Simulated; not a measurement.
## Stack of honeycomb ZnO under 1T-NiS2, shifted by a third of the diagonal in a perpendicular field

What dipole does a perpendicular field induce in the stack of honeycomb ZnO under 1T-NiS2, shifted by a third of the diagonal, and does the gap follow? A positive field points along +c.

Method: plane-wave DFT, PBE-D3(BJ), built-in PAW.

**1. The structure**

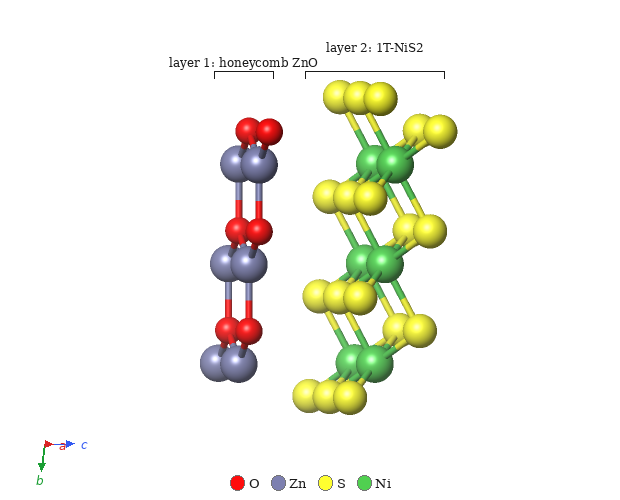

The cell as given, from the side, with the c axis across the page (oxygen red, zinc blue, sulfur yellow, nickel green). 2×3×1 cells are drawn. Bonds to atoms that aren't drawn are left out. Some periodic images of atoms are drawn too.

The cell holds 5 atoms: 1 O, 1 Zn, 2 S and 1 Ni. Its edges and angles: a = 3.320 Å, b = 3.320 Å, c = 40.987 Å, α = 90.0°, β = 90.0°, γ = 120.0°. Regions: layer 1: honeycomb ZnO, 2 atoms (1 O and 1 Zn); layer 2: 1T-NiS2, 3 atoms (2 S and 1 Ni). Vacuum lies along c.

**2. Relaxation**

The starting cell is a guess, so the in-plane lattice and the atoms are relaxed first, with the slab cut off from its images along the normal.

File input.yaml:

```yaml
crystal:
  lattice:
    - [3.32, 0.0, 0.0]
    - [-1.66, 2.8752043406, 0.0]
    - [0.0, 0.0, 40.9874127383]
  atoms:
    - { symbol: O, position: [0.6666666667, 0.3333333333, 0.4391592149] }
    - { symbol: Zn, position: [0.3333333333, 0.6666666667, 0.4391592149] }
    - { symbol: S, position: [0.0, 0.0, 0.5111325307] }
    - { symbol: Ni, position: [0.3333333333, 0.6666666667, 0.5359866579] }
    - { symbol: S, position: [0.6666666667, 0.3333333333, 0.5608407851] }
  periodic: [true, true, false]
kpoints:
  mp_grid: { grid: [12, 12, 1] }
hamiltonian:
  xc: pbe
  dispersion: d3bj
scf:
  occupations: { method: fermi_dirac, width: 0.05 }
  convergence: { dr2_threshold: 1.0e-09 }
relax:
  f_tol: 0.004
  max_steps: 90
  cell: {}
output:
  write_potential: true
  write_density: true
  volumetric_format: npy
```

Launch:

```sh
$ dft run input.yaml --threads 2 --pin off --max-ram 3072MiB --backend cpu --events-out ev --progress --plain --runs-dir out
```

Numbers of over 12 decimals in the logs are rounded to 6 here.

The program printed:

```text
Warning: relax.cell: scf.convergence.dr2_threshold = 1e-9 eV is looser than the 2.22595648037e-10 eV advised for a relaxation that steers and ends on the stress (1e-10 eV for each atom of the cell: 5, times the square of relax.cell.stress_2d_tol = 0.05 N/m over 15.0 Å (the atoms' height at the walk's start and 5 Å past either face), 3.336e-2 GPa, over a crystal's default 0.05). What an SCF threshold leaves in a stress goes as its square root, and in the free energy as the threshold itself, and one threshold admits the most on a small cell: [figures from the program's tests cut] Set scf.convergence.dr2_threshold to 2.22595648037e-10 eV or tighter. [rest of the remark cut]
Engine: dft, x86_64-unknown-linux-gnu
Pseudopotentials: kind: paw
Pseudopotential: O, paw, valence charge 6, recommended cutoff 420 eV (normal), O.paw
Pseudopotential: Zn, paw, valence charge 12, recommended cutoff 420 eV (normal), Zn.paw
Pseudopotential: S, paw, valence charge 6, recommended cutoff 420 eV (normal), S.paw
Pseudopotential: Ni, paw, valence charge 18, recommended cutoff 420 eV (normal), Ni.paw
Functional definition: PBE
  parameter kappa = 0.804
  parameter beta = 0.066725
  exchange = pbe_x(kappa = kappa, mu = beta*pi^2/3)
  correlation = pbe_c(beta = beta)
Crystal: 5 atoms, lattice volume = 391.253 Å³
Basis set: ecut = 420 eV, 7757 PW (Γ), exchange–correlation on 48×48×576 points (8 copies of the dense FFT grid, shifted against one another)
Bands: 29, of which v1, the nominal top of the filled ones, is band 24 counted from 1 (23 counted from 0)
Symmetry: 6 space group operations
Space group: P3m1 (ITA 156), of the structure as read, at distance tolerance 7.3e-5 Å
k-points: 19 of 144 (time reversal used)
Non-local potential: O, projectors of the file, l = 0: 2, l = 1: 2, l = 2: 1
Non-local potential: Zn, projectors of the file, l = 0: 2, l = 1: 2, l = 2: 3, l = 3: 1
Non-local potential: S, projectors of the file, l = 0: 2, l = 1: 2, l = 2: 2
Non-local potential: Ni, projectors of the file, l = 0: 3, l = 1: 2, l = 2: 3, l = 3: 1
PAW form: soft (Blöchl's): semilocal exchange-correlation on the pseudo side does not see the compensation charge
PAW one-centre angular grid: O, 110 points (default); XC on 64 Gauss nodes
PAW one-centre angular grid: Zn, 590 points (default); XC on 64 Gauss nodes
PAW one-centre angular grid: S, 110 points (default); XC on 64 Gauss nodes
PAW one-centre angular grid: Ni, 590 points (default); XC on 64 Gauss nodes
Initial density: superposition of atomic densities (neutral atoms: chi_scale 0, normalization atom), corrected by the library's trained network
Initial wavefunctions: pseudopotential atomic-orbital guess
Functional: x = pbe(κ = 0.804, μ = 0.219515), c = pbe(β = 0.066725)
SCF iter   1: F=—  HF=-11531.758214 eV  |F-HF|=—  |Δ(HF+E_count)|=         —  Δρ=3.70e-3  dr2=1.69e-1  ethr=1.77e-3  ⟨swp⟩=14.9  Hψ=4336  notcnv=0
preconditioner: auto → Resta (q_TF=auto, 1.923 Å⁻¹)  ε∞=2.6  [insulator: Δε(μ)=0.570 eV  Ē_g=9.323 eV  σ=0.050 eV  W_gap=0.99  n_scr=24 (ndim 8)  ℏωp=11.9 eV  f_vac=0.787  D(μ)=0.02/eV (n_scr^D=0)  ε∞_Penn≈2.6  vacuum switching on, ρ_ref=6.3e-3 e/Å³]
SCF iter   2: F=—  HF=-11531.787793 eV  |F-HF|=—  |Δ(HF+E_count)|=   2.96e-2  Δρ=1.03e-2  dr2=5.37e-1  ethr=3.52e-4  ⟨swp⟩=5.1  Hψ=1413  notcnv=0  recentre
preconditioner: auto → LDOS  [insulator: Δε(μ)=0.389 eV  Ē_g=9.232 eV  σ=0.050 eV  W_gap=0.96  n_scr=24 (ndim 8)  ℏωp=11.9 eV  f_vac=0.787  D(μ)=0.10/eV (n_scr^D=2)  ε∞_Penn≈2.7  β→1.0]
SCF iter   3: F=—  HF=-11531.746180 eV  |F-HF|=—  |Δ(HF+E_count)|=   4.16e-2  Δρ=2.67e-3  dr2=5.53e-2  ethr=3.52e-4  ⟨swp⟩=4.2  Hψ=1237  notcnv=0
SCF iter   4: F=—  HF=-11531.740878 eV  |F-HF|=—  |Δ(HF+E_count)|=   5.30e-3  Δρ=5.84e-4  dr2=2.56e-3  ethr=1.15e-4  ⟨swp⟩=3.3  Hψ=934  notcnv=0
SCF iter   5: F=—  HF=-11531.740943 eV  |F-HF|=—  |Δ(HF+E_count)|=   6.50e-5  Δρ=2.87e-4  dr2=2.56e-4  ethr=5.34e-6  ⟨swp⟩=2.9  Hψ=1222  notcnv=0  defer=1
SCF iter   6: F=—  HF=-11531.740968 eV  |F-HF|=—  |Δ(HF+E_count)|=   2.53e-5  Δρ=9.54e-5  dr2=3.01e-5  ethr=5.34e-7  ⟨swp⟩=2.9  Hψ=1145  notcnv=0  defer=1
SCF iter   7: F=—  HF=-11531.740944 eV  |F-HF|=—  |Δ(HF+E_count)|=   2.47e-5  Δρ=2.21e-5  dr2=3.25e-6  ethr=6.28e-8  ⟨swp⟩=2.8  Hψ=1121  notcnv=0  defer=1
SCF iter   8: F=—  HF=-11531.740935 eV  |F-HF|=—  |Δ(HF+E_count)|=   8.80e-6  Δρ=1.13e-5  dr2=4.05e-7  ethr=6.78e-9  ⟨swp⟩=3.0  Hψ=1188  notcnv=0  defer=1
SCF iter   9: F=—  HF=-11531.740935 eV  |F-HF|=—  |Δ(HF+E_count)|=   4.42e-7  Δρ=2.79e-6  dr2=2.43e-8  ethr=8.44e-10  ⟨swp⟩=2.8  Hψ=1114  notcnv=0  defer=1
SCF iter  10: F=—  HF=-11531.740935 eV  |F-HF|=—  |Δ(HF+E_count)|=   1.79e-7  Δρ=1.23e-6  dr2=3.36e-9  ethr=5.06e-11  ⟨swp⟩=2.9  Hψ=1129  notcnv=0  defer=1
SCF iter  11: F=—  HF=-11531.740935 eV  |F-HF|=—  |Δ(HF+E_count)|=   1.04e-7  Δρ=5.84e-7  dr2=1.17e-9  ethr=2.08e-12  ⟨swp⟩=11.6  Hψ=4645  notcnv=0
SCF iter  12: F=-11531.740935 eV  HF=-11531.740935 eV  |F-HF|=1.08e-9  |Δ(HF+E_count)|=   1.31e-8  Δρ=1.06e-7  dr2=3.67e-11  ethr=2.08e-12  ⟨swp⟩=10.4  Hψ=4122  notcnv=0
SCF 1 converged in 12 iterations: F = -11531.740935 eV  dr2 = 3.67e-11
  greatest PAW one-centre occupation: 1.000 electrons in one spin orbital (limit 2), on the Ni atom at site 3 (counted from 0), in its partial waves of l = 1
relax step   1: F+E_penalty+E_count = -11531.74093548 eV  Δ(F+E_penalty+E_count) = +0.000e0 eV  max|allowed force component| = 2.227e0 eV/Å  Δτ_max = 0.0000 Å  P = +4.393 N/m  Ω = 391.253 Å³  fix = [c, alpha, beta]  reactions: c +0.000 N/m  (12 SCF iters, accepted)
Crystal: 5 atoms, lattice volume = 386.124 Å³
Basis set: ecut = 420 eV, 7685 PW (Γ), exchange–correlation on 48×48×576 points (8 copies of the dense FFT grid, shifted against one another)
Initial density: handed on by an earlier stage of this run
Initial wavefunctions: those handed on with the density
iter 1 solved again at ethr=1.75e-4 eV; its pass at ethr=3.10e-3 eV (dr2=8.42e-2 eV) is discarded
SCF iter   1: F=—  HF=-11532.055386 eV  |F-HF|=—  |Δ(HF+E_count)|=         —  Δρ=8.49e-3  dr2=8.61e-2  ethr=1.75e-4  ⟨swp⟩=2.1  Hψ=3862  notcnv=0
preconditioner: auto → Resta (q_TF=auto, 1.927 Å⁻¹)  ε∞=2.7  [insulator: Δε(μ)=0.631 eV  Ē_g=9.158 eV  σ=0.050 eV  W_gap=1.00  n_scr=24 (ndim 8)  ℏωp=12.0 eV  f_vac=0.790  D(μ)=0.01/eV (n_scr^D=0)  ε∞_Penn≈2.7  vacuum switching on, ρ_ref=6.1e-3 e/Å³]
SCF iter   2: F=—  HF=-11532.061111 eV  |F-HF|=—  |Δ(HF+E_count)|=   5.73e-3  Δρ=5.95e-3  dr2=8.02e-2  ethr=1.75e-4  ⟨swp⟩=3.2  Hψ=1035  notcnv=0
[...]
SCF 3 converged in 11 iterations: F = -11532.088661 eV  dr2 = 4.80e-10
relax step   3: F+E_penalty+E_count = -11532.08866139 eV  Δ(F+E_penalty+E_count) = -2.867e-2 eV  max|allowed force component| = 7.849e-2 eV/Å  Δτ_max = 0.1573 Å  P = +0.199 N/m  Ω = 385.302 Å³  energy of the carried Pulay correction = +1.595e-3 eV  fix = [c, alpha, beta]  reactions: c +0.000 N/m  (11 SCF iters, accepted)
[...]
relax step   4: F+E_penalty+E_count = -11532.09174949 eV  Δ(F+E_penalty+E_count) = -3.088e-3 eV  max|allowed force component| = 5.443e-2 eV/Å  Δτ_max = 0.0847 Å  P = +0.252 N/m  Ω = 385.391 Å³  energy of the carried Pulay correction = +1.571e-3 eV  fix = [c, alpha, beta]  reactions: c +0.000 N/m  (15 SCF iters, accepted)
[...]
relax step   5: F+E_penalty+E_count = -11532.09213785 eV  Δ(F+E_penalty+E_count) = -3.884e-4 eV  max|allowed force component| = 3.476e-3 eV/Å  Δτ_max = 0.0180 Å  P = +0.120 N/m  Ω = 385.930 Å³  energy of the carried Pulay correction = +1.426e-3 eV  fix = [c, alpha, beta]  reactions: c +0.000 N/m  (12 SCF iters, accepted)
[...]
relax step   6: F+E_penalty+E_count = -11532.09210891 eV  Δ(F+E_penalty+E_count) = +2.893e-5 eV  max|allowed force component| = 3.402e-3 eV/Å  Δτ_max = 0.0038 Å  P = +0.053 N/m  Ω = 386.182 Å³  energy of the carried Pulay correction = +1.358e-3 eV  fix = [c, alpha, beta]  reactions: c +0.000 N/m  (10 SCF iters, accepted)
[...]
relax step   7: F+E_penalty+E_count = -11532.09207674 eV  Δ(F+E_penalty+E_count) = +3.217e-5 eV  max|allowed force component| = 1.243e-3 eV/Å  Δτ_max = 0.0014 Å  P = +0.000 N/m  Ω = 386.325 Å³  energy of the carried Pulay correction = +1.320e-3 eV  fix = [c, alpha, beta]  reactions: c +0.000 N/m  (8 SCF iters, accepted)
Initial wavefunctions: pseudopotential atomic-orbital guess (no wavefunctions were taken with the density)
iter 1 solved again at ethr=9.64e-7 eV; its pass at ethr=3.10e-3 eV (dr2=4.63e-4 eV) is discarded
SCF iter   1: F=—  HF=-11532.090845 eV  |F-HF|=—  |Δ(HF+E_count)|=         —  Δρ=2.75e-5  dr2=4.84e-7  ethr=9.64e-7  ⟨swp⟩=4.7  Hψ=6296  notcnv=0
eigensolver tolerance schedule: the retry pair's looser diagonalisation over-reported the residual by 955.31 of it (diagonalisation noise at 0.42 of the residual, at the tolerance the schedule requests for it); recorded, not acted on — ethr = c·dr2/N_el stays at c = 1.0e-1
preconditioner: auto → Resta (q_TF=auto, 1.927 Å⁻¹)  ε∞=2.7  [insulator: Δε(μ)=0.549 eV  Ē_g=9.061 eV  σ=0.050 eV  W_gap=0.99  n_scr=24 (ndim 8)  ℏωp=11.9 eV  f_vac=0.785  D(μ)=0.02/eV (n_scr^D=0)  ε∞_Penn≈2.7  vacuum switching on, ρ_ref=6.0e-3 e/Å³]
SCF iter   2: F=—  HF=-11532.090847 eV  |F-HF|=—  |Δ(HF+E_count)|=   2.49e-6  Δρ=1.76e-5  dr2=6.13e-7  ethr=1.01e-9  ⟨swp⟩=4.2  Hψ=1738  notcnv=0
SCF iter   3: F=—  HF=-11532.090848 eV  |F-HF|=—  |Δ(HF+E_count)|=   3.10e-7  Δρ=2.50e-5  dr2=2.33e-6  ethr=1.01e-9  ⟨swp⟩=2.1  Hψ=926  notcnv=0  recentre
SCF iter   4: F=—  HF=-11532.090848 eV  |F-HF|=—  |Δ(HF+E_count)|=   9.06e-8  Δρ=1.57e-5  dr2=8.37e-7  ethr=1.01e-9  ⟨swp⟩=3.1  Hψ=1158  notcnv=0
SCF iter   5: F=—  HF=-11532.090847 eV  |F-HF|=—  |Δ(HF+E_count)|=   6.32e-8  Δρ=1.06e-6  dr2=3.66e-9  ethr=1.01e-9  ⟨swp⟩=2.8  Hψ=840  notcnv=0
SCF iter   6: F=—  HF=-11532.090847 eV  |F-HF|=—  |Δ(HF+E_count)|=   2.61e-9  Δρ=6.99e-7  dr2=5.28e-9  ethr=7.64e-12  ⟨swp⟩=3.2  Hψ=1298  notcnv=0
SCF iter   7: F=-11532.090847 eV  HF=-11532.090847 eV  |F-HF|=3.57e-10  |Δ(HF+E_count)|=  6.18e-11  Δρ=5.76e-7  dr2=6.54e-10  ethr=2.08e-12  ⟨swp⟩=12.8  Hψ=4757  notcnv=0
SCF 8 converged in 7 iterations: F = -11532.090847 eV  dr2 = 6.54e-10
  greatest PAW one-centre occupation: 1.000 electrons in one spin orbital (limit 2), on the Ni atom at site 3 (counted from 0), in its partial waves of l = 0
relax step   8: F+E_penalty+E_count = -11532.09084748 eV  Δ(F+E_penalty+E_count) = +1.229e-3 eV  max|allowed force component| = 1.345e-3 eV/Å  Δτ_max = 0.0000 Å  P = -0.025 N/m  Ω = 386.325 Å³  fix = [c, alpha, beta]  reactions: c -0.000 N/m  stress off target by 2.51e-2 N/m on what of the cell is left free  SCF on the basis re-selected at this cell (its energy is not comparable with the rows above)  (7 SCF iters)
basis re-selected at this cell: Δ(F+E_penalty+E_count) = +1.229e-3 eV, ΔP = -0.025 N/m vs the last step (what re-selecting the basis moved, of the pressure what is left beyond the Pulay correction that the steps carried, after the strain that the cell walked since its last selection, with what the two solves' SCF thresholds leave and, on support functions, any second-order correction that the steps lacked; it is no m [...]
WARN: The output density's exchange-correlation potential varies sharply where the density is thin. Do not read a vacuum level from v_tot or v_xc, or from such a field of the output density. On a cell that repeats whose density bears no net charge and no dipole along the vacuum's axis use v_es (v_loc + v_h of the components); under efield.dipole_correction with no amplitude use v_es + v_field, which holds any externa [...]
SCF converged after 7 iterations
Free energy (F): -11532.090847 eV
Harris-Foulkes:  -11532.090847 eV  (|F-HF|=3.57e-10)
Internal energy: -11532.090529 eV  (E = F + TS)
E sigma→0 (E₀):  -11532.090688 eV
Entropy (-TS):   -0.000319 eV (-0.064 meV/atom)
Fermi energy:    -5.336363 eV
--- Per-component energies (eV) ---
  E_band       = -1068.159499
  E_kinetic    = 799.111224
  E_local      = -182759.145784  (includes V_loc(G=0)·N_el)
  E_nonlocal   = 1353.427058
  E_hartree    = 90465.141097
  E_xc         = -488.608350
  E_vxc        = -428.582203  (∫ρ·V_xc dr)
  E_paw        = -4814.083649  (= ΣΔE_a)
  E_vpaw       = -963.252300  (= ΣTr[D̂ρ^β])
  E_aug_tail   = 0.002681  (compensation charges beyond the density's cutoff)
  E_ewald      = 83913.234022
  E_disp       = -1.168828  (pairwise vdW)
  E_smearing   = -0.000319  (= −TS)
  E_closure    = 0.000000  (closes the sum)
  Σ components = -11532.090847   (vs F -11532.090847, Δ=0.00e0)
--- Forces (eV/Å), atoms counted from 1 ---
  atom   1  O      0.00000000    -0.00000000     0.00134409
  atom   2  Zn     0.00000000     0.00000000    -0.00109440
  atom   3  S      0.00000000     0.00000000    -0.00024702
  atom   4  Ni     0.00000000    -0.00000000     0.00002856
  atom   5  S      0.00000000    -0.00000000    -0.00003584
  max |Σ_I F_I| component: 4.60e-6 eV/Å
--- 2D stress c σ (N/m, compression-positive) ---
       -0.025104      -0.000000      -0.000000
       -0.000000      -0.025104      -0.000000
       -0.000000      -0.000000      -0.000000
  P = ½ c Tr σ = -0.0251 N/m
--- Band table (eV; the first three rows and the last of 19) ---
  k-point 0: bands = [... 20 lower, -5.6156, -5.6156, -5.5968, -5.5968, -3.7235, -3.7235, -3.1449, -0.4338, ... 1 higher]
  k-point 1: bands = [... 20 lower, -5.9629, -5.7449, -5.7434, -5.6676, -4.1104, -3.7869, -2.8260, -0.3037, ... 1 higher]
  k-point 2: bands = [... 20 lower, -6.3617, -6.0686, -5.9236, -5.8417, -4.8196, -3.8966, -2.1461, 0.0479, ... 1 higher]
  k-point 18: bands = [... 20 lower, -7.9263, -7.1044, -7.0803, -6.3536, -4.8403, -4.7597, 0.0865, 1.7707, ... 1 higher]
  the weakly bound empty levels are not read free of the cell's end (no_gap_told)
--- Relaxed structure (7 steps of the walk, 7 accepted, 1 SCFs on fresh bases) ---
  F+E_penalty+E_count = -11532.09084748 eV   max|allowed force component| = 1.345e-3 eV/Å   (the final SCF, on the basis selected at the relaxed cell)
  cell:  # Å, volume = 386.3248 Å³
    - [3.299026, -7.761973657770657e-19, 0]
    - [-1.649513, 2.857040, 0]
    - [0, 0, 40.9874127383]
  atoms:
    - { symbol: O, position: [0.666667, 0.333333, 0.439437] }
    - { symbol: Zn, position: [0.333333, 0.666667, 0.440936] }
    - { symbol: S, position: [-2.1620285293509136e-18, 0, 0.506400] }
    - { symbol: Ni, position: [0.333333, 0.666667, 0.535249] }
    - { symbol: S, position: [0.666667, 0.333333, 0.564255] }
```

Wall time 4.8 min (2 threads of Intel Xeon at 2.50GHz (Skylake/Cascade Lake), shared host); peak memory 0.7 GiB.

This run has no spin polarisation, although Ni can carry a moment.

Step by step:

```csv
step,energy less that of the first step (eV),largest force component (eV/Å),volume (Å³)
1,0.0000,2.2272,391.25
2,-0.3191,0.6278,386.12
3,-0.3477,0.0785,385.30
4,-0.3508,0.0544,385.39
5,-0.3512,0.0035,385.93
6,-0.3512,0.0034,386.18
7,-0.3511,0.0012,386.32
8*,-0.3499,0.0013,386.32
```

Relaxation steps marked * repeat the geometry before them on a plane-wave basis chosen anew for their cell, so energy and pressure can jump there.

The run keeps the 6 symmetry operations that it works with, so distortions that break them were not tested.

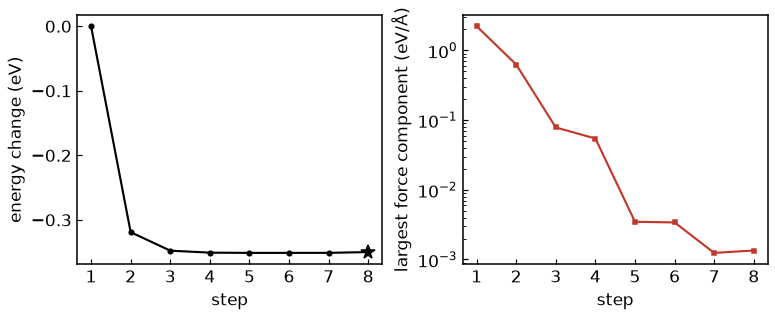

Energy and largest force along the relaxation. Stars mark steps on a basis chosen anew.

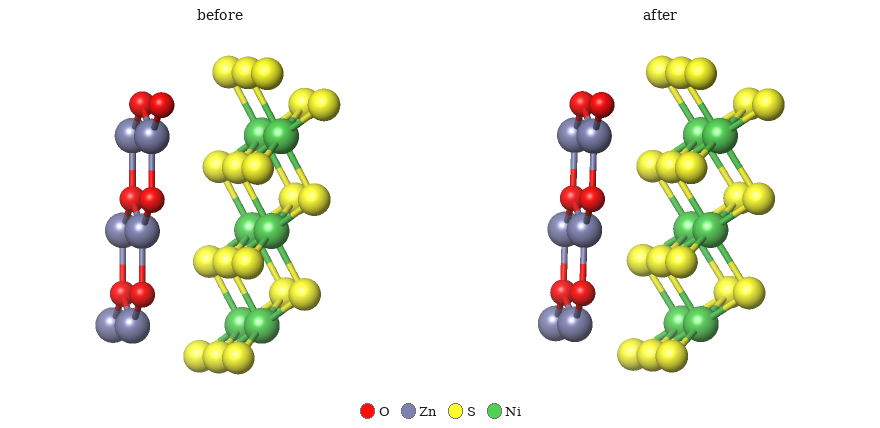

Before and after, at one scale. Bonds to atoms that aren't drawn are left out.

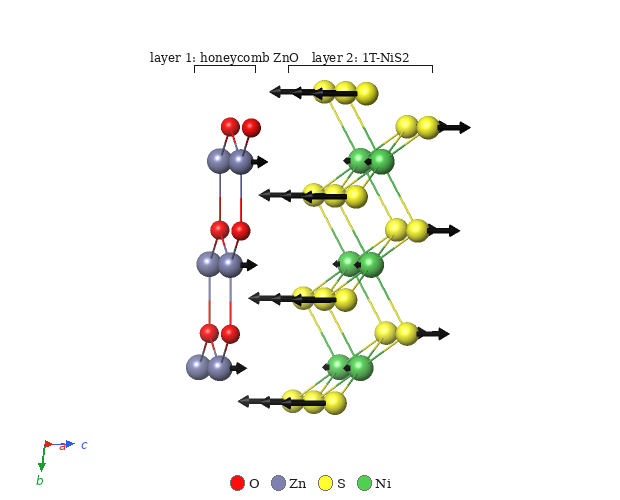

Displacements in the relaxation, exaggerated, measured against the changing cell; the longest in the cell stands for 0.19 Å. Bonds to atoms that aren't drawn are left out. 2×3×1 cells are drawn. Some periodic images of atoms are drawn too.

```csv
cell as run,before,after,change
a (Å),3.320,3.299,-0.6 %
b (Å),3.320,3.299,-0.6 %
```

The atoms that moved most (Å, along periodic axes as changes of fractional coordinates times the final cell, across vacuum about the mean position):

```csv
atom,dx,dy,dz,length
S3,0.000,0.000,-0.194,0.194
S5,0.000,0.000,0.140,0.140
Zn2,0.000,0.000,0.073,0.073
Ni4,0.000,0.000,-0.030,0.030
O1,0.000,0.000,0.011,0.011
```

The relaxed structure:

```xyz
5
Lattice="3.2990 0.0000 0.0000 -1.6495 2.8570 0.0000 0.0000 0.0000 40.9874" Properties=species:S:1:pos:R:3
O     1.6495    0.9523   18.0114
Zn    0.0000    1.9047   18.0728
S     0.0000    0.0000   20.7560
Ni    0.0000    1.9047   21.9385
S     1.6495    0.9523   23.1274
```

This step gave:

- energy at zero smearing: -11532.0907 eV

The lattice constant a goes from 3.320 to 3.299 Å.

[end of part 1 of 2]

[Logs are printed without paths, hosts, clocks, repeated set-up lines and the standing remarks that a program may print on its own settings, such as how far it seeks lower states.]

[Hosts, paths, dates, database ids (printed as entryN), source tags and the programs' standing remarks are cut or masked in the printed files.]

[Maps of the electrostatic potential energy from the program leave out the sawtooth potential of an applied field or a dipole correction, so their vacuum need not be flat; planar profiles and work functions include it.]
